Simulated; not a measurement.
**Zr2Mo: a trial structure relaxed**

Aim: relax Zr2Mo from this start, Li2Pt type (P6/mmm, No. 191), and see where it ends.

Method: DFT PBE, scalar-relativistic, plane waves, PAW.

## 1. The system as given

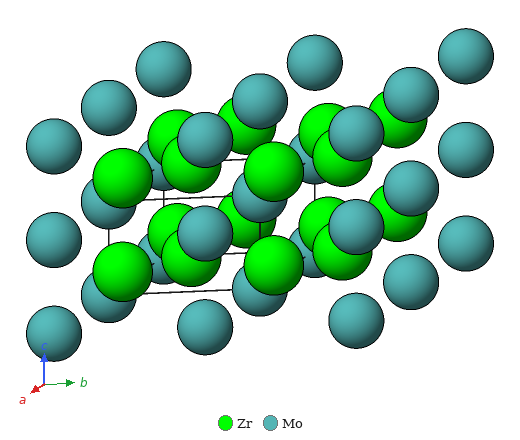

The starting structure, seen slightly off an axis (zirconium green, molybdenum teal). 2×2×2 cells are drawn. Atoms on the faces are drawn again on the opposite ones.

Coordinates:

```
CELL_PARAMETERS angstrom
4.42630 0.00000 0.00000
-2.21315 3.83329 0.00000
0.00000 0.00000 2.81376
ATOMIC_POSITIONS crystal
Zr 0.33333 0.66667 0.50000
Zr 0.66667 0.33333 0.50000
Mo 0.00000 0.00000 0.00000
```

## 2. Probe: one point at the start

Input file input.yaml:

```yaml
crystal:
  lattice:
    - [4.4263009535, 0.0, 0.0]
    - [-2.2131504767, 3.8332890706, 0.0]
    - [0.0, 0.0, 2.8137576896]
  atoms:
    - { symbol: Zr, position: [0.3333333333, 0.6666666667, 0.5] }
    - { symbol: Zr, position: [0.6666666667, 0.3333333333, 0.5] }
    - { symbol: Mo, position: [0.0, 0.0, 0.0] }
basis:
  ecutwfc: 420
kpoints:
  mp_grid: { grid: [6, 6, 6] }
hamiltonian:
  xc: pbe
scf:
  occupations: { method: gaussian, width: 0.1 }
  lower_state_search: "off"
output:
  forces: true
  stress: true
  eigenvalues: true
```

Run with:

```sh
$ dft run input.yaml --threads 1 --pin off --max-ram 2560MiB --backend cpu --events-out ev --progress --plain --runs-dir out
```

Output, shortened:

```text
Warning: RAYON_NUM_THREADS=1 ignored (pool sized by the plan → 1); use --threads N
[...]
Pseudopotentials: kind: paw
Pseudopotential: Zr, paw, valence charge 12, recommended cutoff 420 eV (normal), Zr.paw
Pseudopotential: Mo, paw, valence charge 14, recommended cutoff 420 eV (normal), Mo.paw
Functional definition: PBE
[...]
Crystal: 3 atoms, lattice volume = 47.742 Å³
Basis set: ecut = 420 eV, 939 PW (Γ), exchange–correlation on 60×60×40 points (8 copies of the dense FFT grid, shifted against one another)
Bands: 23, of which v1, the nominal top of the filled ones, is band 19 counted from 1 (18 counted from 0)
Symmetry: 24 space group operations
Space group: P6/mmm (ITA 191), of the structure as read, at distance tolerance 3.6e-5 Å
[...]
SCF converged after 6 iterations
Free energy (F): -13321.474334 eV
[...]
E sigma→0 (E₀):  -13321.468005 eV
Entropy (-TS):   -0.012659 eV (-4.220 meV/atom)
Fermi energy:    20.728555 eV
[...]
--- Forces (eV/Å), atoms counted from 1 ---
  atom   1  Zr    -0.00000000     0.00000000     0.00000000
  atom   2  Zr     0.00000000    -0.00000000     0.00000000
  atom   3  Mo     0.00000000     0.00000000     0.00000000
[...]
--- Stress (GPa, compression-positive) ---
       48.605538       0.000000       0.000000
        0.000000      48.605538       0.000000
        0.000000       0.000000      27.406517
  P = ⅓ Tr σ = 41.5392 GPa (415.392 kbar)
--- Band table (eV; the first three rows and the last of 28) ---
[... band rows left out ...]
[...]
```

It took 1.3 s on 1 thread of Intel Xeon 6975P-C (Granite Rapids), shared host; peak memory 0.38 GiB.

The probe gives pressure 41.5 GPa, largest force 0.00 eV/Å, gap on this mesh none (metal). With stress or forces this large, a rough relaxation on a coarse mesh goes ahead of the careful one.

## 3. Rough relaxation on the coarse mesh

Edit input.yaml of step 2 so:

```diff
@@ -22 +22,6 @@
   eigenvalues: true
+relax:
+  adjacent_minimum: "off"
+  f_tol: 0.04
+  max_steps: 70
+  cell: { stress_tol: 0.4 }
```

Run with:

```sh
$ dft run input.yaml --threads 1 --pin off --max-ram 2560MiB --backend cpu --events-out ev --progress --plain --runs-dir out
```

Output:

```text
Warning: RAYON_NUM_THREADS=1 ignored (pool sized by the plan → 1); use --threads N
Engine: dft, x86_64-unknown-linux-gnu
[... 4 set-up lines as earlier in the session ...]
  parameter kappa = 0.804
  parameter beta = 0.06672455060314922
  exchange = pbe_x(kappa = kappa, mu = beta*pi^2/3)
  correlation = pbe_c(beta = beta)
Crystal: 3 atoms, lattice volume = 47.742 Å³
Basis set: ecut = 420 eV, 939 PW (Γ), exchange–correlation on 60×60×40 points (8 copies of the dense FFT grid, shifted against one another)
Bands: 23, of which v1, the nominal top of the filled ones, is band 19 counted from 1 (18 counted from 0)
[... 2 set-up lines as earlier in the session ...]
k-points: 28 of 216
Non-local potential: Zr, projectors of the file, l = 0: 3, l = 1: 2, l = 2: 2, l = 3: 2
Non-local potential: Mo, projectors of the file, l = 0: 3, l = 1: 2, l = 2: 2, l = 3: 1
PAW form: soft (Blöchl's): semilocal exchange-correlation on the pseudo side does not see the compensation charge
PAW one-centre angular grid: Zr, 590 points (default); XC on 64 Gauss nodes
PAW one-centre angular grid: Mo, 590 points (default); XC on 64 Gauss nodes
Initial density: superposition of atomic densities (neutral atoms: chi_scale 0, normalization atom), corrected by the library's trained network
Initial wavefunctions: pseudopotential atomic-orbital guess
Functional: x = pbe(κ = 0.804, μ = 0.2195149727645171), c = pbe(β = 0.06672455060314922)
SCF iter   1: F=—  HF=-13321.476970 eV  |F-HF|=—  |Δ(HF+E_count)|=         —  Δρ=9.54e-3  dr2=3.70e-2  ethr=1.77e-3  ⟨swp⟩=5.0  Hψ=2639  notcnv=0
preconditioner: auto → none  [metal: Δε(μ)=0.035 eV  Ē_g=3.734 eV  σ=0.100 eV  W_gap=0.19  n_scr=8 (ndim 8)  ℏωp=20.1 eV  f_vac=0.000  D(μ)=2.69/eV (n_scr^D=26)  sad-step TF]
SCF iter   2: F=—  HF=-13321.477116 eV  |F-HF|=—  |Δ(HF+E_count)|=   1.46e-4  Δρ=5.66e-3  dr2=1.97e-2  ethr=9.73e-5  ⟨swp⟩=1.0  Hψ=868  notcnv=0
SCF iter   3: F=—  HF=-13321.474378 eV  |F-HF|=—  |Δ(HF+E_count)|=   2.74e-3  Δρ=6.82e-4  dr2=2.92e-4  ethr=5.19e-5  ⟨swp⟩=2.0  Hψ=792  notcnv=0
SCF iter   4: F=—  HF=-13321.474346 eV  |F-HF|=—  |Δ(HF+E_count)|=   3.19e-5  Δρ=1.64e-4  dr2=7.32e-6  ethr=7.67e-7  ⟨swp⟩=2.0  Hψ=835  notcnv=0
SCF iter   5: F=—  HF=-13321.474334 eV  |F-HF|=—  |Δ(HF+E_count)|=   1.21e-5  Δρ=3.61e-5  dr2=4.75e-7  ethr=1.93e-8  ⟨swp⟩=2.0  Hψ=1142  notcnv=0
SCF iter   6: F=-13321.474334 eV  HF=-13321.474334 eV  |F-HF|=3.93e-10  |Δ(HF+E_count)|=   1.41e-7  Δρ=4.52e-6  dr2=4.12e-9  ethr=2.63e-10  ⟨swp⟩=5.5  Hψ=2767  notcnv=0
the search or the solves at the SCF's close seem to have found levels that the self-consistency loop had missed (the run counts 1). By its estimate they hold under 1e-12 electrons; where the run keeps them, the occupations were computed again with them
SCF 1 converged in 6 iterations: F = -13321.474334 eV  dr2 = 4.12e-9
relax step   1: F+E_penalty+E_count = -13321.47433391 eV  Δ(F+E_penalty+E_count) = +0.000e0 eV  max|allowed force component| = 1.110e-16 eV/Å  Δτ_max = 0.0000 Å  P = +41.539 GPa  Ω = 47.742 Å³  (6 SCF iters, dr2 threshold 1.00e-7 eV, accepted)
Crystal: 3 atoms, lattice volume = 54.013 Å³
Basis set: ecut = 420 eV, 1071 PW (Γ), exchange–correlation on 60×60×40 points (8 copies of the dense FFT grid, shifted against one another)
Initial density: handed on by an earlier stage of this run
Initial wavefunctions: those handed on with the density
SCF iter   1: F=—  HF=-13322.712653 eV  |F-HF|=—  |Δ(HF+E_count)|=         —  Δρ=2.87e-2  dr2=1.32e0  ethr=3.10e-3  ⟨swp⟩=6.4  Hψ=2688  notcnv=0
preconditioner: auto → none  [metal: Δε(μ)=0.063 eV  Ē_g=3.337 eV  σ=0.100 eV  W_gap=0.34  n_scr=8 (ndim 8)  ℏωp=18.9 eV  f_vac=0.000  D(μ)=2.68/eV (n_scr^D=26)]
SCF iter   2: F=—  HF=-13322.580259 eV  |F-HF|=—  |Δ(HF+E_count)|=   1.32e-1  Δρ=6.39e-3  dr2=4.96e-2  ethr=3.10e-3  ⟨swp⟩=1.3  Hψ=881  notcnv=0  defer=1
SCF iter   3: F=—  HF=-13322.575663 eV  |F-HF|=—  |Δ(HF+E_count)|=   4.60e-3  Δρ=1.72e-3  dr2=1.12e-3  ethr=1.31e-4  ⟨swp⟩=1.9  Hψ=704  notcnv=0  defer=6
SCF iter   4: F=—  HF=-13322.575923 eV  |F-HF|=—  |Δ(HF+E_count)|=   2.60e-4  Δρ=3.26e-4  dr2=2.73e-5  ethr=2.95e-6  ⟨swp⟩=2.1  Hψ=845  notcnv=0  defer=6
SCF iter   5: F=—  HF=-13322.575958 eV  |F-HF|=—  |Δ(HF+E_count)|=   3.51e-5  Δρ=4.02e-5  dr2=6.06e-7  ethr=7.19e-8  ⟨swp⟩=2.4  Hψ=1121  notcnv=0  defer=6
SCF iter   6: F=-13322.575958 eV  HF=-13322.575958 eV  |F-HF|=1.40e-9  |Δ(HF+E_count)|=   8.66e-8  Δρ=9.89e-6  dr2=1.88e-8  ethr=7.89e-10  ⟨swp⟩=5.8  Hψ=2658  notcnv=0
SCF 2 converged in 6 iterations: F = -13322.575958 eV  dr2 = 1.88e-8
relax step   2: F+E_penalty+E_count = -13322.57595788 eV  Δ(F+E_penalty+E_count) = -1.102e0 eV  max|allowed force component| = 7.401e-17 eV/Å  Δτ_max = 0.0000 Å  P = +13.649 GPa  Ω = 54.013 Å³  energy of the carried Pulay correction = -1.986e-3 eV  (6 SCF iters, dr2 threshold 3.00e-7 eV, accepted)
Crystal: 3 atoms, lattice volume = 57.625 Å³
Basis set: ecut = 420 eV, 1125 PW (Γ), exchange–correlation on 60×60×40 points (8 copies of the dense FFT grid, shifted against one another)
iter 1 solved again at ethr=1.34e-3 eV; its pass at ethr=3.10e-3 eV (dr2=5.11e-1 eV) is discarded
SCF iter   1: F=—  HF=-13322.914307 eV  |F-HF|=—  |Δ(HF+E_count)|=         —  Δρ=1.76e-2  dr2=5.15e-1  ethr=1.34e-3  ⟨swp⟩=1.0  Hψ=3640  notcnv=0
preconditioner: auto → none  [metal: Δε(μ)=0.058 eV  Ē_g=3.118 eV  σ=0.100 eV  W_gap=0.32  n_scr=8 (ndim 8)  ℏωp=18.3 eV  f_vac=0.000  D(μ)=2.76/eV (n_scr^D=26)]
SCF iter   2: F=—  HF=-13322.865923 eV  |F-HF|=—  |Δ(HF+E_count)|=   4.84e-2  Δρ=4.28e-3  dr2=1.99e-2  ethr=1.34e-3  ⟨swp⟩=1.6  Hψ=715  notcnv=0
SCF iter   3: F=—  HF=-13322.864021 eV  |F-HF|=—  |Δ(HF+E_count)|=   1.90e-3  Δρ=1.20e-3  dr2=6.74e-4  ethr=5.24e-5  ⟨swp⟩=1.7  Hψ=676  notcnv=0
SCF iter   4: F=—  HF=-13322.864094 eV  |F-HF|=—  |Δ(HF+E_count)|=   7.33e-5  Δρ=2.11e-4  dr2=1.11e-5  ethr=1.77e-6  ⟨swp⟩=1.9  Hψ=724  notcnv=0
SCF iter   5: F=—  HF=-13322.864085 eV  |F-HF|=—  |Δ(HF+E_count)|=   9.16e-6  Δρ=2.90e-5  dr2=1.91e-7  ethr=2.91e-8  ⟨swp⟩=2.9  Hψ=1195  notcnv=0
SCF iter   6: F=-13322.864085 eV  HF=-13322.864085 eV  |F-HF|=1.26e-8  |Δ(HF+E_count)|=   6.64e-8  Δρ=6.02e-6  dr2=2.11e-8  ethr=5.03e-10  ⟨swp⟩=2.4  Hψ=2603  notcnv=0
the search or the solves at the SCF's close seem to have found levels that the self-consistency loop had missed (the run counts 2). By its estimate they hold under 1e-12 electrons; where the run keeps them, the occupations were computed again with them
SCF 3 converged in 6 iterations: F = -13322.864085 eV  dr2 = 2.11e-8
relax step   3: F+E_penalty+E_count = -13322.86408525 eV  Δ(F+E_penalty+E_count) = -2.881e-1 eV  max|allowed force component| = 2.159e-17 eV/Å  Δτ_max = 0.0000 Å  P = +3.186 GPa  Ω = 57.625 Å³  energy of the carried Pulay correction = -3.022e-3 eV  (6 SCF iters, dr2 threshold 3.00e-7 eV, accepted)
Crystal: 3 atoms, lattice volume = 58.792 Å³
Basis set: ecut = 420 eV, 1143 PW (Γ), exchange–correlation on 60×60×40 points (8 copies of the dense FFT grid, shifted against one another)
iter 1 solved again at ethr=1.08e-4 eV; its pass at ethr=3.10e-3 eV (dr2=4.10e-2 eV) is discarded
SCF iter   1: F=—  HF=-13322.891031 eV  |F-HF|=—  |Δ(HF+E_count)|=         —  Δρ=5.08e-3  dr2=4.19e-2  ethr=1.08e-4  ⟨swp⟩=1.0  Hψ=3449  notcnv=0
preconditioner: auto → none  [metal: Δε(μ)=0.040 eV  Ē_g=3.052 eV  σ=0.100 eV  W_gap=0.22  n_scr=8 (ndim 8)  ℏωp=18.1 eV  f_vac=0.000  D(μ)=3.25/eV (n_scr^D=32)]
SCF iter   2: F=—  HF=-13322.887031 eV  |F-HF|=—  |Δ(HF+E_count)|=   4.00e-3  Δρ=1.32e-3  dr2=1.73e-3  ethr=1.08e-4  ⟨swp⟩=1.6  Hψ=671  notcnv=0
SCF iter   3: F=—  HF=-13322.886817 eV  |F-HF|=—  |Δ(HF+E_count)|=   2.14e-4  Δρ=4.14e-4  dr2=1.16e-4  ethr=4.55e-6  ⟨swp⟩=1.5  Hψ=666  notcnv=0
SCF iter   4: F=—  HF=-13322.886800 eV  |F-HF|=—  |Δ(HF+E_count)|=   1.65e-5  Δρ=7.71e-5  dr2=2.11e-6  ethr=3.05e-7  ⟨swp⟩=1.9  Hψ=715  notcnv=0
iter 5 did not close the SCF: its close was put off for the readings that it lacked (scf_convergence_deferred on its scf_iter line)
SCF iter   5: F=-13322.886801 eV  HF=-13322.886801 eV  |F-HF|=3.59e-9  |Δ(HF+E_count)|=   5.94e-7  Δρ=9.51e-6  dr2=3.41e-8  ethr=5.55e-9  ⟨swp⟩=2.5  Hψ=993  notcnv=0
SCF iter   6: F=-13322.886801 eV  HF=-13322.886801 eV  |F-HF|=1.27e-9  |Δ(HF+E_count)|=   8.59e-9  Δρ=1.49e-6  dr2=1.82e-9  ethr=8.97e-11  ⟨swp⟩=1.5  Hψ=2019  notcnv=0
SCF 4 converged in 6 iterations: F = -13322.886801 eV  dr2 = 1.82e-9
relax step   4: F+E_penalty+E_count = -13322.88680094 eV  Δ(F+E_penalty+E_count) = -2.272e-2 eV  max|allowed force component| = 1.634e-16 eV/Å  Δτ_max = 0.0000 Å  P = +0.550 GPa  Ω = 58.792 Å³  energy of the carried Pulay correction = -3.342e-3 eV  (6 SCF iters, dr2 threshold 3.00e-7 eV, accepted)
Crystal: 3 atoms, lattice volume = 59.076 Å³
iter 1 solved again at ethr=5.91e-6 eV; its pass at ethr=3.10e-3 eV (dr2=2.25e-3 eV) is discarded
SCF iter   1: F=—  HF=-13322.887783 eV  |F-HF|=—  |Δ(HF+E_count)|=         —  Δρ=1.18e-3  dr2=2.31e-3  ethr=5.91e-6  ⟨swp⟩=2.3  Hψ=3349  notcnv=0
preconditioner: auto → none  [metal: Δε(μ)=0.079 eV  Ē_g=3.036 eV  σ=0.100 eV  W_gap=0.40  n_scr=8 (ndim 8)  ℏωp=18.1 eV  f_vac=0.000  D(μ)=3.29/eV (n_scr^D=32)]
SCF iter   2: F=—  HF=-13322.887570 eV  |F-HF|=—  |Δ(HF+E_count)|=   2.13e-4  Δρ=2.79e-4  dr2=6.55e-5  ethr=5.91e-6  ⟨swp⟩=1.7  Hψ=684  notcnv=0
SCF iter   3: F=—  HF=-13322.887541 eV  |F-HF|=—  |Δ(HF+E_count)|=   2.88e-5  Δρ=1.21e-4  dr2=1.35e-5  ethr=1.72e-7  ⟨swp⟩=1.5  Hψ=670  notcnv=0
SCF iter   4: F=—  HF=-13322.887541 eV  |F-HF|=—  |Δ(HF+E_count)|=   5.29e-7  Δρ=2.66e-5  dr2=4.33e-7  ethr=3.56e-8  ⟨swp⟩=2.0  Hψ=799  notcnv=0
iter 5 did not close the SCF: its close was put off for the readings that it lacked (scf_convergence_deferred on its scf_iter line)
SCF iter   5: F=-13322.887541 eV  HF=-13322.887541 eV  |F-HF|=3.56e-8  |Δ(HF+E_count)|=   1.23e-8  Δρ=5.50e-6  dr2=4.35e-8  ethr=1.14e-9  ⟨swp⟩=2.2  Hψ=1117  notcnv=0
SCF iter   6: F=-13322.887541 eV  HF=-13322.887541 eV  |F-HF|=6.17e-10  |Δ(HF+E_count)|=   2.42e-9  Δρ=1.05e-6  dr2=8.82e-10  ethr=1.15e-10  ⟨swp⟩=2.1  Hψ=1846  notcnv=0
the search or the solves at the SCF's close seem to have found levels that the self-consistency loop had missed (the run counts 1). By its estimate they hold under 1e-12 electrons; where the run keeps them, the occupations were computed again with them
SCF 5 converged in 6 iterations: F = -13322.887541 eV  dr2 = 8.82e-10
relax step   5: F+E_penalty+E_count = -13322.88754061 eV  Δ(F+E_penalty+E_count) = -7.397e-4 eV  max|allowed force component| = 7.710e-17 eV/Å  Δτ_max = 0.0000 Å  P = -0.046 GPa  Ω = 59.076 Å³  energy of the carried Pulay correction = -3.419e-3 eV  (6 SCF iters, dr2 threshold 3.00e-7 eV, accepted)
Basis set: ecut = 420 eV, 1143 PW (Γ), exchange–correlation on 72×72×40 points (8 copies of the dense FFT grid, shifted against one another)
Initial wavefunctions: pseudopotential atomic-orbital guess (no wavefunctions were taken with the density)
iter 1 solved again at ethr=3.42e-8 eV; its pass at ethr=3.10e-3 eV (dr2=1.30e-5 eV) is discarded
SCF iter   1: F=—  HF=-13322.892723 eV  |F-HF|=—  |Δ(HF+E_count)|=         —  Δρ=4.23e-4  dr2=8.88e-6  ethr=3.42e-8  ⟨swp⟩=3.0  Hψ=4325  notcnv=0
preconditioner: auto → none  [metal: Δε(μ)=0.087 eV  Ē_g=3.036 eV  σ=0.100 eV  W_gap=0.44  n_scr=8 (ndim 8)  ℏωp=18.1 eV  f_vac=0.000  D(μ)=3.26/eV (n_scr^D=32)]
SCF iter   2: F=—  HF=-13322.892802 eV  |F-HF|=—  |Δ(HF+E_count)|=   7.99e-5  Δρ=2.11e-4  dr2=2.03e-6  ethr=2.34e-8  ⟨swp⟩=1.0  Hψ=645  notcnv=0
SCF iter   3: F=—  HF=-13322.892831 eV  |F-HF|=—  |Δ(HF+E_count)|=   2.84e-5  Δρ=1.54e-5  dr2=8.48e-8  ethr=5.34e-9  ⟨swp⟩=3.0  Hψ=1199  notcnv=0
iter 4 did not close the SCF: its close was put off for the readings that it lacked (scf_convergence_deferred on its scf_iter line)
SCF iter   4: F=-13322.892831 eV  HF=-13322.892831 eV  |F-HF|=1.33e-9  |Δ(HF+E_count)|=   1.04e-7  Δρ=2.40e-6  dr2=8.14e-10  ethr=2.23e-10  ⟨swp⟩=2.0  Hψ=725  notcnv=0
iter 5 did not close the SCF: its close was put off for the readings that it lacked (scf_convergence_deferred on its scf_iter line)
SCF iter   5: F=-13322.892831 eV  HF=-13322.892831 eV  |F-HF|=1.27e-11  |Δ(HF+E_count)|=   1.47e-9  Δρ=3.77e-7  dr2=3.00e-11  ethr=2.14e-12  ⟨swp⟩=2.6  Hψ=1184  notcnv=0
SCF iter   6: F=-13322.892831 eV  HF=-13322.892831 eV  |F-HF|=3.64e-12  |Δ(HF+E_count)|=  2.36e-11  Δρ=6.91e-8  dr2=3.15e-12  ethr=1.00e-12  ⟨swp⟩=2.0  Hψ=1897  notcnv=0
SCF 6 converged in 6 iterations: F = -13322.892831 eV  dr2 = 3.15e-12
relax step   6: F+E_penalty+E_count = -13322.89283087 eV  Δ(F+E_penalty+E_count) = -5.290e-3 eV  max|allowed force component| = 1.326e-16 eV/Å  Δτ_max = 0.0000 Å  P = +0.044 GPa  Ω = 59.076 Å³  stress off target by 1.41e-1 GPa  SCF on the basis re-selected at this cell (its energy is not comparable with the rows above)  (6 SCF iters)
basis re-selected at this cell: Δ(F+E_penalty+E_count) = -5.290e-3 eV, ΔP = +0.089 GPa vs the last step (what re-selecting the basis moved, of the pressure what is left beyond the Pulay correction that the steps carried, after the strain that the cell walked since its last selection, with what the two solves' SCF thresholds leave and, on support functions, any second-order correction that the steps lacked; it is no measure of the basis error at this ecutwfc). The dense FFT grid was sized anew with the basis: this SCF ran on 36×36×20 points, the steps before it on 30×30×20, so part of this shift can come from that change (see relax.cell in the input reference). This SCF's stress stands 1.41e-1 GPa from its target on what of the cell is left free (relax.cell.stress_tol is 4.00e-1 GPa) and its largest allowed force component is 1.33e-16 eV/Å (relax.f_tol is 4.00e-2 eV/Å): within both
SCF converged after 6 iterations
Free energy (F): -13322.892831 eV
Harris-Foulkes:  -13322.892831 eV  (|F-HF|=3.64e-12)
Internal energy: -13322.876505 eV  (E = F + TS)
E sigma→0 (E₀):  -13322.884668 eV
Entropy (-TS):   -0.016325 eV (-5.442 meV/atom)
Fermi energy:    16.290863 eV
--- Per-component energies (eV) ---
  E_band       = -243.743190
  E_kinetic    = 1108.519692
  E_local      = -2074.740875  (includes V_loc(G=0)·N_el)
  E_nonlocal   = 305.059587
  E_hartree    = 667.050510
  E_xc         = -507.081153
  E_vxc        = -611.299634  (∫ρ·V_xc dr)
  E_paw        = -9109.865772  (= ΣΔE_a)
  E_vpaw       = -305.383052  (= ΣTr[D̂ρ^β])
  E_aug_tail   = 0.000090  (compensation charges beyond the density's cutoff)
  E_ewald      = -3711.818584
  E_smearing   = -0.016325  (= −TS)
  E_closure    = 0.000000  (closes the sum)
  Σ components = -13322.892831   (vs F -13322.892831, Δ=0.00e0)
--- Forces (eV/Å), atoms counted from 1 ---
  atom   1  Zr    -0.00000000     0.00000000     0.00000000
  atom   2  Zr     0.00000000    -0.00000000     0.00000000
  atom   3  Mo     0.00000000     0.00000000     0.00000000
  max |Σ_I F_I| component: 4.63e-17 eV/Å
--- Stress (GPa, compression-positive) ---
        0.136267       0.000000       0.000000
        0.000000       0.136267       0.000000
        0.000000       0.000000      -0.140998
  P = ⅓ Tr σ = 0.0438 GPa (0.438 kbar)
--- Band table (eV; the first three rows and the last of 28) ---
  k-point 0: bands = ["-44.2532", "-32.1820", "-31.8905", "-18.2924", "-18.2924", "-17.9919", "-10.6731", "-10.6731", "-9.6754", "-9.6754", "-9.4770", "-9.2625", "10.5849", "13.2925", "15.2819", "15.2819", "15.6358", "15.6358", "15.8394", "15.9212", "17.5992", "17.5992", "17.8443"]
  k-point 1: bands = ["-44.2361", "-32.1372", "-31.8481", "-18.2730", "-18.2730", "-18.1550", "-10.6224", "-10.6224", "-9.8661", "-9.6415", "-9.6415", "-9.6129", "11.3025", "14.1833", "14.7567", "14.7567", "15.0581", "15.0581", "16.8182", "17.2398", "17.7786", "17.7786", "17.9132"]
  k-point 2: bands = ["-44.2019", "-32.0462", "-31.7620", "-18.4714", "-18.2341", "-18.2341", "-10.5881", "-10.5191", "-10.5191", "-10.2699", "-9.5728", "-9.5728", "12.9682", "13.6850", "13.6850", "14.1300", "14.1300", "15.5762", "17.5148", "17.5148", "18.1814", "18.1814", "19.0756"]
  k-point 27: bands = ["-44.1846", "-31.8607", "-31.8607", "-18.6307", "-18.2178", "-18.2178", "-10.7489", "-10.7489", "-10.5825", "-10.0076", "-10.0076", "-9.3903", "12.6788", "14.0733", "14.0733", "14.9696", "14.9696", "15.3229", "16.3786", "16.3786", "17.0911", "17.0911", "18.8498"]
--- Relaxed structure (5 steps of the walk, 5 accepted, 1 SCFs on fresh bases) ---
  F+E_penalty+E_count = -13322.89283087 eV   max|allowed force component| = 1.326e-16 eV/Å   (the final SCF, on the basis selected at the relaxed cell)
  cell:  # Å, volume = 59.0757 Å³
    - [4.896376486636455, -3.193319292408897e-11, 0.0]
    - [-2.448188243290572, 4.240386423935933, 0.0]
    - [0.0, 0.0, 2.8453018903356857]
  atoms:
    - { symbol: Zr, position: [0.3333333333333334, 0.6666666666666669, 0.5] }
    - { symbol: Zr, position: [0.6666666666666666, 0.33333333333333337, 0.5] }
    - { symbol: Mo, position: [-2.032349388325046e-34, 1.3258366476904998e-34, 0.0] }
```

Run time: 6.5 s. Hardware: 1 thread of Intel Xeon 6975P-C (Granite Rapids), shared host; peak memory 0.4 GiB.

Relaxation path:

| step | E - E(step 1) (eV/cell) | largest force component (eV/Å) | pressure (GPa) | volume (Å³) |
| --- | --- | --- | --- | --- |
| 1 | 0.0000 | 0.0000 | 41.54 | 47.74 |
| 2 | -1.1016 | 0.0000 | 13.65 | 54.01 |
| 3 | -1.3898 | 0.0000 | 3.19 | 57.63 |
| 4 | -1.4125 | 0.0000 | 0.55 | 58.79 |
| 5 | -1.4132 | 0.0000 | -0.05 | 59.08 |
| 6 | -1.4185 | 0.0000 | 0.04 | 59.08 |

Step 1 is the start. Step 6 repeats the geometry before it on a plane-wave basis chosen anew for that cell, so its energy need not be comparable with the rows above.

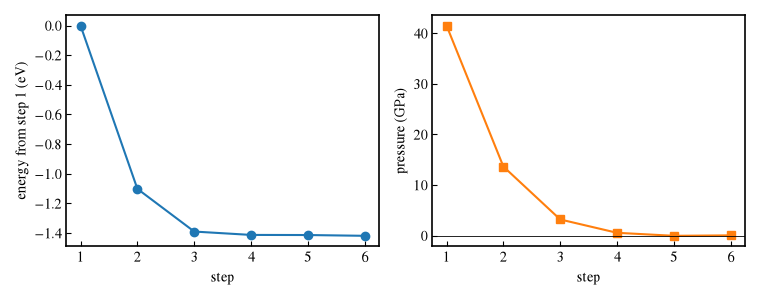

Energy and pressure along the relaxation.

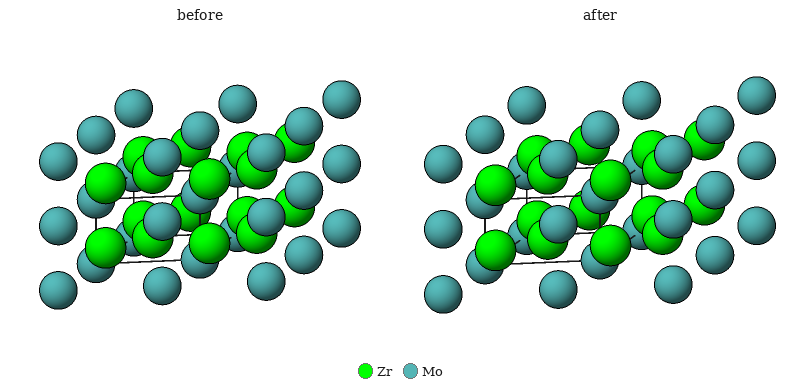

The structure before (left) and after (right) the relaxation, drawn at the same scale.

|  | before | after | change |
| --- | --- | --- | --- |
| a (Å) | 4.426 | 4.896 | +10.6 % |
| b (Å) | 4.426 | 4.896 | +10.6 % |
| c (Å) | 2.814 | 2.845 | +1.1 % |
| volume (Å³/atom) | 15.91 | 19.69 | +23.7 % |
| shortest distance (Å) | 2.556 | 2.827 | +10.6 % |
| space group (0.01 Å) | P6/mmm | P6/mmm | same |

The run keeps the 24 symmetry operations of the start, so it could not have lowered the symmetry.

(Part 1 of 2 ends here.)
